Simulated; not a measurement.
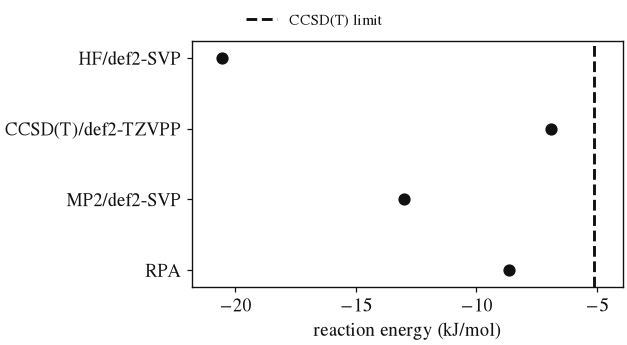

Electronic reaction energy of SiPH₅SO (OP([SiH3])S) + NH₃ (N) → PNH₄SO (NP(O)S) + SiH₄ ([SiH4]) (SMILES in brackets) at several levels (functionals in def2-TZVPP unless a basis is named), isolated molecules at PBE0-D4 triple-zeta geometries, minima by their frequencies, no zero-point or thermal terms. The line is frozen-core CCSD(T) at the basis limit (MP2 extrapolated from triple and quadruple zeta, plus CCSD(T) less MP2 in a smaller set). RPA holds a correlation term that converges slowly with the basis, so part of the distance to the limit is basis error. The distance of HF/def2-SVP, CCSD(T)/def2-TZVPP and MP2/def2-SVP to the limit includes basis error.

What range do the values span, the line included?

From −20.6 kJ/mol (HF/def2-SVP) to −5.1 kJ/mol (CCSD(T) limit).

Give the values.

| level | kJ/mol | less CCSD(T) limit |
| --- | --- | --- |
| HF/def2-SVP | −20.6 | −15.4 |
| CCSD(T)/def2-TZVPP | −6.9 | −1.7 |
| MP2/def2-SVP | −13.0 | −7.9 |
| RPA | −8.6 | −3.5 |
| CCSD(T) limit | −5.1 | 0.0 |
